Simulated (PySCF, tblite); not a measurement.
**C5H5F4OPSi: geometry, infrared bands and NMR shifts**

Wanted: the infrared bands and NMR shifts of C5H5F4OPSi (`O=[P@H]1C=C(C(F)(F)F)C([SiH3])=C1F`), by calculation.

Programs: tblite 0.8.0 and PySCF 2.14.0, with density-fitted response routines of our own. Each step states its level of theory. These are calculated values for one molecule in the gas phase, unless marked as measured. Atoms count from 0, in the outputs and in this text.

## Step 1: The starting structure

17 atoms, charge 0, multiplicity 1; geometry from: force field or distance geometry start.

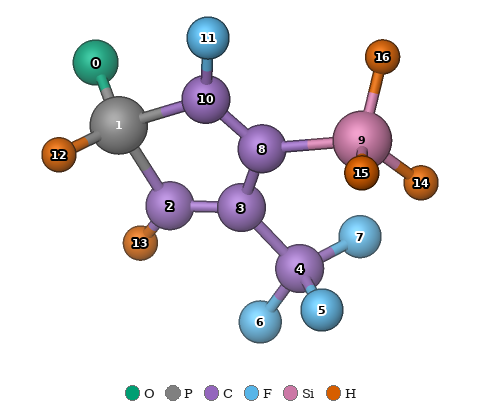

As it starts; oxygen teal, phosphorus grey, carbon purple, fluorine blue, silicon pink, hydrogen orange, atoms numbered.

## Step 2: Geometry optimisation with GFN2-xTB

What the job is given:

```
{"job": {"kind": "relax", "xc": "GFN2-xTB", "basis": "xTB"}, "charge": 0, "multiplicity": 1}
O     -3.282300    -0.991800     0.352100
P     -2.215900    -0.677800    -0.647700
C     -1.455200     0.935000    -0.338700
C     -0.214900     0.742600    -0.021200
C      0.692800     1.913800     0.309600
F      1.711000     1.843900    -0.614600
F      0.021000     3.094200     0.039200
F      1.091600     1.933300     1.614200
C      0.223800    -0.607600     0.030200
Si     1.967300    -1.102600     0.483000
C     -0.675200    -1.517500    -0.267500
F     -0.549400    -2.869500    -0.306700
H     -2.598200    -0.758900    -1.958000
H     -2.019000     1.846400    -0.445300
H      2.666100    -0.019000     1.173600
H      2.720800    -1.450200    -0.729600
H      1.908600    -2.302300     1.317400
```

Command:

```console
> OMP_NUM_THREADS=1 python probes_run.py task.json out
```

The driver reads the jobs from task.json and runs them one after another.

What it wrote:

```text
step      E/eV     max force
  0   -1101.62652    3.361
  1   -1101.89255    2.920
  2   -1102.06322    1.090
  3   -1102.15030    0.913
  4   -1102.18985    0.849
  5   -1102.20535    0.281
  6   -1102.21707    0.349
  7   -1102.22526    0.344
  8   -1102.23207    0.192
  9   -1102.23741    0.175
 10   -1102.24275    0.181
 11   -1102.24640    0.159
 12   -1102.24804    0.087
 13   -1102.24873    0.084
 14   -1102.24942    0.080
 15   -1102.25040    0.099
 16   -1102.25143    0.081
 17   -1102.25220    0.070
 18   -1102.25279    0.063
 19   -1102.25347    0.082
 20   -1102.25438    0.098
 21   -1102.25536    0.088
 22   -1102.25615    0.069
 23   -1102.25670    0.058
 24   -1102.25718    0.063
 25   -1102.25770    0.058
 26   -1102.25828    0.053
 27   -1102.25894    0.069
 28   -1102.25963    0.072
 29   -1102.26019    0.048
 30   -1102.26056    0.043
 31   -1102.26084    0.042
 32   -1102.26114    0.043
 33   -1102.26151    0.050
 34   -1102.26188    0.050
 35   -1102.26225    0.052
 36   -1102.26274    0.062
 37   -1102.26343    0.083
 38   -1102.26422    0.078
 39   -1102.26482    0.058
 40   -1102.26517    0.040
 41   -1102.26541    0.046
 42   -1102.26566    0.045
 43   -1102.26589    0.039
 44   -1102.26605    0.032
 45   -1102.26620    0.038
 46   -1102.26640    0.040
 47   -1102.26668    0.044
 48   -1102.26700    0.046
 49   -1102.26733    0.046
 50   -1102.26765    0.044
 51   -1102.26802    0.057
 52   -1102.26838    0.058
 53   -1102.26872    0.042
 54   -1102.26903    0.040
 55   -1102.26938    0.056
 56   -1102.26980    0.074
 57   -1102.27037    0.073
 58   -1102.27096    0.057
 59   -1102.27163    0.073
 60   -1102.27231    0.069
 61   -1102.27292    0.053
 62   -1102.27331    0.063
 63   -1102.27366    0.049
 64   -1102.27415    0.056
 65   -1102.27474    0.062
 66   -1102.27532    0.056
 67   -1102.27579    0.047
 68   -1102.27617    0.038
 69   -1102.27656    0.056
 70   -1102.27699    0.086
 71   -1102.27749    0.070
 72   -1102.27805    0.056
 73   -1102.27854    0.051
 74   -1102.27906    0.055
 75   -1102.27948    0.057
 76   -1102.27992    0.051
 77   -1102.28045    0.053
 78   -1102.28103    0.052
 79   -1102.28144    0.038
 80   -1102.28165    0.026
 81   -1102.28175    0.028
 82   -1102.28185    0.019
 83   -1102.28194    0.030
 84   -1102.28205    0.027
 85   -1102.28217    0.019
 86   -1102.28222    0.014
 87   -1102.28226    0.015
 88   -1102.28229    0.016
 89   -1102.28234    0.020
 90   -1102.28239    0.017
 91   -1102.28242    0.013
 92   -1102.28244    0.011
 93   -1102.28246    0.009
```

Relaxation path: (not every step is listed)

| step | energy from step 0 (eV) | largest force (eV/Å) |
| --- | --- | --- |
| 0 | 0.0000 | 3.3614 |
| 1 | -0.2660 | 2.9199 |
| 2 | -0.4367 | 1.0902 |
| 3 | -0.5238 | 0.9134 |
| 4 | -0.5633 | 0.8494 |
| 5 | -0.5788 | 0.2808 |
| 6 | -0.5905 | 0.3493 |
| 7 | -0.5987 | 0.3441 |
| 8 | -0.6055 | 0.1924 |
| 16 | -0.6249 | 0.0808 |
| 24 | -0.6307 | 0.0632 |
| 32 | -0.6346 | 0.0430 |
| 40 | -0.6386 | 0.0399 |
| 48 | -0.6405 | 0.0457 |
| 56 | -0.6433 | 0.0736 |
| 64 | -0.6476 | 0.0560 |
| 72 | -0.6515 | 0.0557 |
| 80 | -0.6551 | 0.0258 |
| 88 | -0.6558 | 0.0158 |
| 89 | -0.6558 | 0.0202 |
| 90 | -0.6559 | 0.0170 |
| 91 | -0.6559 | 0.0134 |
| 92 | -0.6559 | 0.0111 |
| 93 | -0.6559 | 0.0088 |

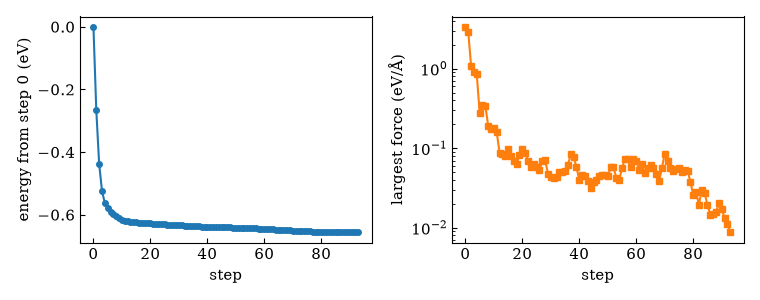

Energy and largest force along the relaxation.

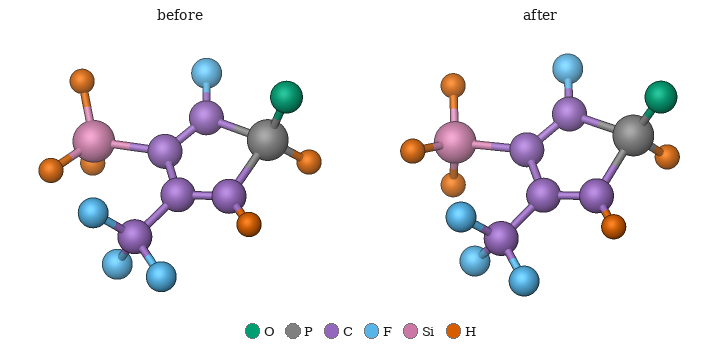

The geometry before (left) and after (right).

Close pairs (by a distance rule), those that changed most:

| bond | before (Å) | after (Å) | change (Å) |
| --- | --- | --- | --- |
| C4–F6 | 1.385 | 1.338 | -0.047 |
| C2–C3 | 1.295 | 1.341 | +0.046 |
| C3–C8 | 1.421 | 1.463 | +0.042 |
| O0–P1 | 1.495 | 1.458 | -0.037 |
| P1–C10 | 1.795 | 1.830 | +0.034 |
| C4–F5 | 1.377 | 1.343 | -0.033 |
| C8–Si9 | 1.868 | 1.901 | +0.033 |
| C10–F11 | 1.358 | 1.329 | -0.029 |

The final coordinates are the input of the step that follows.

## Step 3: Harmonic vibrations with GFN2-xTB

What the job is given:

```
{"job": {"kind": "ir", "xc": "GFN2-xTB", "basis": "xTB"}, "charge": 0, "multiplicity": 1}
O     -3.521732    -0.972057     0.273612
P     -2.329027    -0.693012    -0.518054
C     -1.527071     0.925709    -0.370869
C     -0.236809     0.747058    -0.051718
C      0.699751     1.894303     0.193553
F      1.838273     1.784691    -0.511194
F      0.161309     3.074542    -0.134548
F      1.061778     1.984155     1.483199
C      0.257150    -0.623027     0.087992
Si     2.056926    -1.103969     0.464982
C     -0.740563    -1.499722    -0.101277
F     -0.607937    -2.821778    -0.063205
H     -2.460679    -0.900480    -1.889875
H     -2.007627     1.881043    -0.494081
H      2.523962    -0.281188     1.575222
H      2.800525    -0.865678    -0.771206
H      2.024774    -2.518559     0.817556
```

What it wrote:

```text
mode    cm-1     km/mol
  1      41.9      0.63
  2      65.1      2.46
  3      80.2      6.65
  4     124.1      1.45
  5     129.0      7.81
  6     160.7      2.79
  7     182.2      4.11
  8     202.8      6.68
  9     262.7      2.36
 10     283.7     18.02
 11     301.1      6.29
 12     347.6      0.74
 13     366.2      4.62
 14     412.4      3.57
 15     464.9      4.02
 16     486.2     23.50
 17     500.9     12.04
 18     548.6     19.06
 19     573.0     95.19
 20     579.4     39.36
 21     640.5     26.03
 22     660.2     13.84
 23     736.0     20.92
 24     749.1     60.17
 25     758.5    116.74
 26     773.4    158.11
 27     782.3     46.00
 28     793.7    352.03
 29     806.6     14.19
 30     899.3     75.86
 31     922.8     37.85
 32    1044.1    282.17
 33    1069.2    147.26
 34    1085.9    143.88
 35    1155.1    151.02
 36    1203.9    115.93
 37    1296.1    304.26
 38    1308.5     59.37
 39    1569.4     91.15
 40    1625.0     54.47
 41    2278.8    119.27
 42    2289.8    213.11
 43    2320.8    228.06
 44    2327.6    245.45
 45    3111.1      1.61
```

Which atoms move in the most intense modes:

| cm⁻¹ | km/mol | atoms |
| --- | --- | --- |
| 773 | 158.1 | H16 48 %, H15 32 %, H14 10 % |
| 794 | 352.0 | H14 41 %, H16 38 %, H15 12 % |
| 1044 | 282.2 | C4 74 %, F7 13 %, F5 11 % |
| 1155 | 151.0 | C4 48 %, H13 19 %, C2 11 % |
| 1296 | 304.3 | O0 33 %, C3 25 %, P1 21 % |
| 2290 | 213.1 | H15 95 % |
| 2321 | 228.1 | H14 93 % |
| 2328 | 245.4 | H16 94 % |

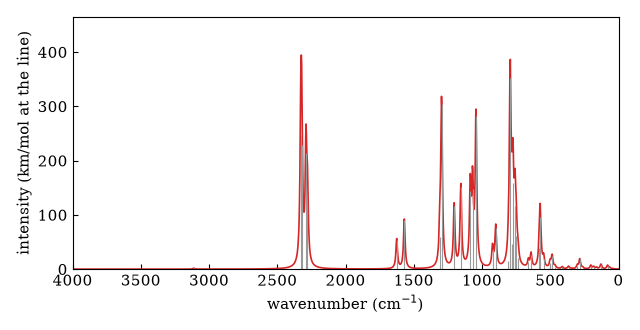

The infrared spectrum from these modes, unscaled. Lines are broadened to a width of 14 cm⁻¹ (Lorentzian).

## Step 4: NMR shieldings: PBE0/pcSseg-1

Same as in step 3 but for these lines:

```diff
@@ -1,2 +1,2 @@
-{"job": {"kind": "ir", "xc": "GFN2-xTB", "basis": "xTB"}, "charge": 0, "multiplicity": 1}
+{"job": {"kind": "nmr", "xc": "PBE0", "basis": "pcSseg-1"}, "charge": 0, "multiplicity": 1}
 O     -3.521732    -0.972057     0.273612
```

With the program's defaults for keys left out, this is: GIAO PBE0/pcSseg-1 NMR shielding, non-relativistic, gas phase.

What it wrote:

```text
coarse grid: 17208 points
cycle   1  E = -1297.5006300264  dE =  2.388e+00  |g| = 1.318e+00  |ddm| = 4.217e+00
cycle   2  E = -1295.9093733521  dE =  1.591e+00  |g| = 2.985e+00  |ddm| = 4.182e+00
cycle   3  E = -1297.7535537813  dE = -1.844e+00  |g| = 5.627e-01  |ddm| = 3.698e+00
cycle   4  E = -1297.8157452662  dE = -6.219e-02  |g| = 1.595e-01  |ddm| = 7.294e-01
cycle   5  E = -1297.8192873573  dE = -3.542e-03  |g| = 5.842e-02  |ddm| = 1.311e-01
cycle   6  E = -1297.8199801571  dE = -6.928e-04  |g| = 2.148e-02  |ddm| = 7.233e-02
cycle   7  E = -1297.8200807574  dE = -1.006e-04  |g| = 8.085e-03  |ddm| = 2.843e-02
cycle   8  E = -1297.8200946766  dE = -1.392e-05  |g| = 1.452e-03  |ddm| = 8.213e-03
cycle   9  E = -1297.8200950736  dE = -3.970e-07  |g| = 8.354e-04  |ddm| = 2.111e-03
final grid: 164376 points
cycle  10  E = -1297.9269788375  dE = -4.605e-05  |g| = 1.036e-02  |ddm| = 3.959e-02
cycle  11  E = -1297.9269341558  dE =  4.468e-05  |g| = 1.856e-02  |ddm| = 2.950e-02
cycle  12  E = -1297.9269993318  dE = -6.518e-05  |g| = 2.112e-03  |ddm| = 2.059e-02
cycle  13  E = -1297.9270001579  dE = -8.261e-07  |g| = 3.598e-04  |ddm| = 2.073e-03
cycle  14  E = -1297.9270001736  dE = -1.571e-08  |g| = 1.609e-04  |ddm| = 3.999e-04
cycle  15  E = -1297.9270001776  dE = -3.918e-09  |g| = 3.958e-05  |ddm| = 1.716e-04
cycle  16  E = -1297.9270001778  dE = -2.183e-10  |g| = 2.020e-05  |ddm| = 5.389e-05
converged SCF energy = -1297.9270001778

GIAO shielding tensors (ppm)
atom      isotropic    diamagn.    paramagn.     s11        s22        s33       span
  0 O      281.460     384.913    -103.453    127.032    341.861    375.487    248.455
  1 P      340.971     962.372    -621.401    214.679    288.937    519.296    304.617
  2 C       61.823     261.320    -199.497    -36.453     62.847    159.076    195.529
  3 C       34.324     266.245    -231.921    -77.853     51.065    129.761    207.614
  4 C       56.125     241.754    -185.629     49.036     53.720     65.619     16.583
  5 F      249.370     475.687    -226.317    167.780    249.677    330.653    162.873
  6 F      261.881     471.887    -210.007    180.857    254.950    349.835    168.978
  7 F      242.791     475.057    -232.266    159.852    243.036    325.486    165.634
  8 C       63.209     260.119    -196.910    -50.049     76.381    163.294    213.344
  9 Si     437.414     881.196    -443.781    426.066    437.926    448.252     22.186
 10 C        1.122     260.559    -259.436    -98.908     26.515     75.760    174.668
 11 F      274.905     472.831    -197.926    149.762    231.864    443.090    293.328
 12 H       23.995      27.015      -3.020     20.318     21.383     30.285      9.967
 13 H       25.287      32.272      -6.985     22.278     24.774     28.810      6.532
 14 H       27.378      29.252      -1.875     23.011     27.729     31.393      8.382
 15 H       27.460      29.016      -1.557     23.949     26.070     32.360      8.410
 16 H       27.281      29.102      -1.821     23.114     26.676     32.054      8.940
```

Run time: 67 s. Hardware: 1 thread of Arm Neoverse V2, shared host; peak memory 1.1 GiB.

Shifts follow as δ = σ(reference) − σ, with reference shieldings (ppm) from runs at the same level and on the same kind of geometry: 1H TMS 31.72, 13C TMS 186.9, 29Si TMS 349.2, 19F CFCl3 170.9, 17O H2O 336.1, 31P H3PO4 318.4. The references are single molecules in the gas phase, so shifts against H2O, NH3 or PH3 are not on the usual liquid scales. Atoms listed in one row are averaged.

| atoms | environment | σ (ppm) | δ (ppm) | δ scaled to CDCl3 |
| --- | --- | --- | --- | --- |
| C10 | fully substituted alkene carbon | 1.1 | 185.8 | 179.4 |
| C3 | fully substituted alkene carbon | 34.3 | 152.6 | 147.0 |
| C4 | CF3 carbon | 56.1 | 130.8 | 125.7 |
| C2 | alkene CH | 61.8 | 125.1 | 120.2 |
| C8 | fully substituted alkene carbon | 63.2 | 123.7 | 118.8 |
| H12 | hydrogen on a phosphorus bonded to 2 C, O, in a 5-membered ring | 24.00 | 7.72 | – |
| H13 | hydrogen on an alkene CH | 25.29 | 6.43 | 6.17 |
| H14, H15, H16 | hydrogen on a silicon bonded to C | 27.37 | 4.34 | – |
| O0 | P=O oxygen | 281.5 | 54.6 | – |
| P1 | phosphorus bonded to 2 C, O, H, in a 5-membered ring | 341.0 | -22.6 | – |
| F5, F6, F7 | fluorine of a CF3 group | 251.3 | -80.4 | – |
| F11 | vinylic fluorine | 274.9 | -104.0 | – |
| Si9 | silicon bonded to C, 3 H | 437.4 | -88.3 | – |

The scaled column applies a straight-line fit of computed shieldings to shifts measured in CDCl3, and one for carbons that bear F (root-mean-square error 0.16 ppm for H, 1.9 ppm for C).

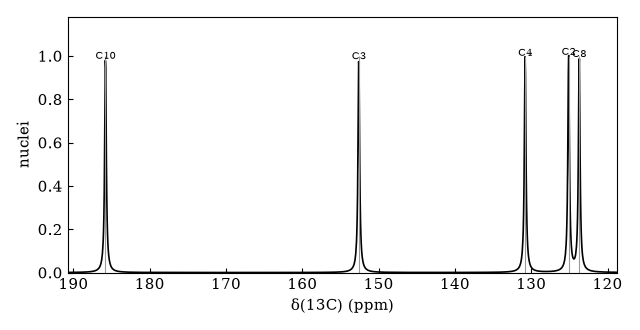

13C lines at the computed shifts, without couplings. Lines are broadened to a width of 0.25 ppm (Lorentzian).

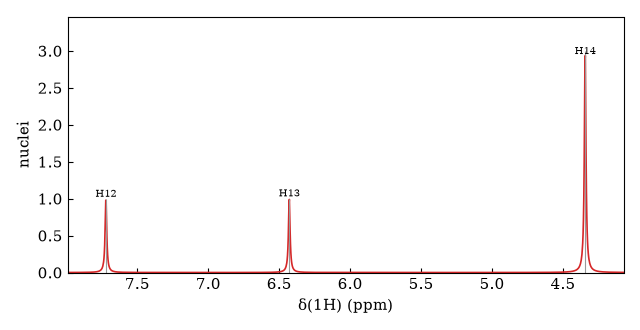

1H lines at the computed shifts, without couplings. Lines are broadened to a width of 0.01 ppm (Lorentzian).

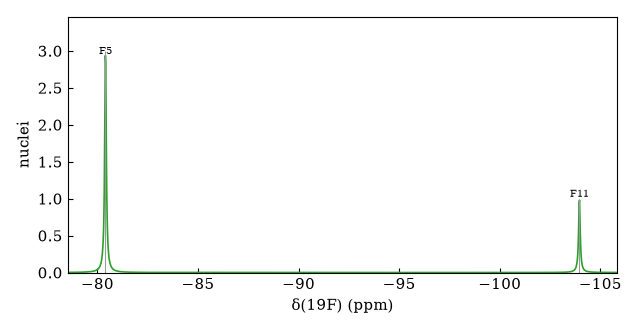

19F lines at the computed shifts, without couplings. Lines are broadened to a width of 0.09 ppm (Lorentzian).

The run also stored atomic charges by several schemes (e):

| atoms | Mulliken | IAO | Hirshfeld | ESP fit |
| --- | --- | --- | --- | --- |
| O0 | -0.56 | -0.87 | -0.38 | -0.59 |
| P1 | 1.00 | 1.41 | 0.41 | 0.88 |
| C2 | -0.33 | -0.42 | -0.10 | -0.40 |
| C3 | -0.32 | -0.02 | -0.02 | -0.08 |
| C4 | 0.93 | 0.80 | 0.26 | 0.63 |
| F5, F6, F7 | -0.26 | -0.27 | -0.08 | -0.19 |
| C8 | -0.33 | -0.32 | -0.12 | -0.17 |
| Si9 | 0.59 | 0.60 | 0.30 | 0.38 |
| C10 | 0.05 | 0.05 | 0.05 | 0.08 |
| F11 | -0.24 | -0.23 | -0.05 | -0.13 |

Mulliken charges:

O0 -0.56; P1 1.00; C2 -0.33; C3 -0.32; C4 0.93; F5 -0.27; F6 -0.26; F7 -0.26; C8 -0.33; Si9 0.59; C10 0.05; F11 -0.24; H12 0.07; H13 0.12; H14 -0.06; H15 -0.06; H16 -0.07

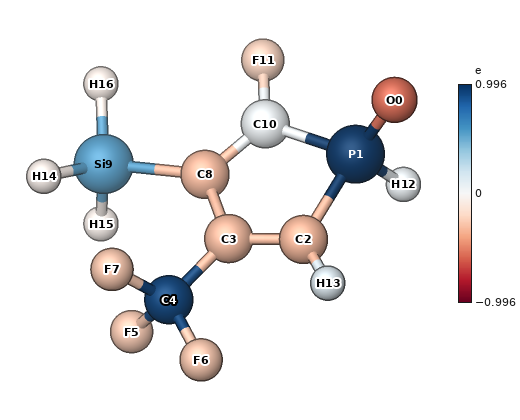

Mulliken charges, as colours on the atoms.

Mayer bond orders: O0–P1 1.92, P1–C2 0.84, C2–C3 1.79, C3–C4 0.99, C4–F5 0.96, C4–F6 1.00, C4–F7 1.00, C3–C8 0.97, C8–Si9 0.81, C8–C10 1.70, C10–F11 0.94, C10–P1 0.82.

Ring of atoms P1, C2, C3, C8, C10: NICS(0) 0.3, NICS(1) -1.7, NICS(1)zz 4.5 ppm.

## Step 5: Summary of results

| quantity | value |
| --- | --- |
| strongest single infrared mode (GFN2-xTB) | 794 cm⁻¹, 352 km/mol |
| zero-point energy (GFN2-xTB) | 54.8 kcal/mol |
| 13C shifts against TMS (PBE0/pcSseg-1) | 185.8, 152.6, 130.8, 125.1, 123.7 ppm |
| 1H shifts against TMS (PBE0/pcSseg-1) | 7.72, 6.43, 4.34 ppm |
| 17O shifts against H2O (PBE0/pcSseg-1) | 54.6 ppm |
| 31P shifts against H3PO4 (PBE0/pcSseg-1) | -22.6 ppm |
| 19F shifts against CFCl3 (PBE0/pcSseg-1) | -80.4, -104.0 ppm |
| 29Si shifts against TMS (PBE0/pcSseg-1) | -88.3 ppm |

What this shows: The optimisation took 93 steps and gained 0.656 eV; among the bonded pairs, C4–F6 (with another pair as far) changed most, from 1.385 to 1.338 Å. No mode is imaginary among the 45: a minimum at this level. The strongest single mode, at 794 cm⁻¹, moves mainly H14 and H16. GFN2-xTB is a fitted tight-binding method: band positions and strengths are rough. Its intensities can rank the bands wrongly.
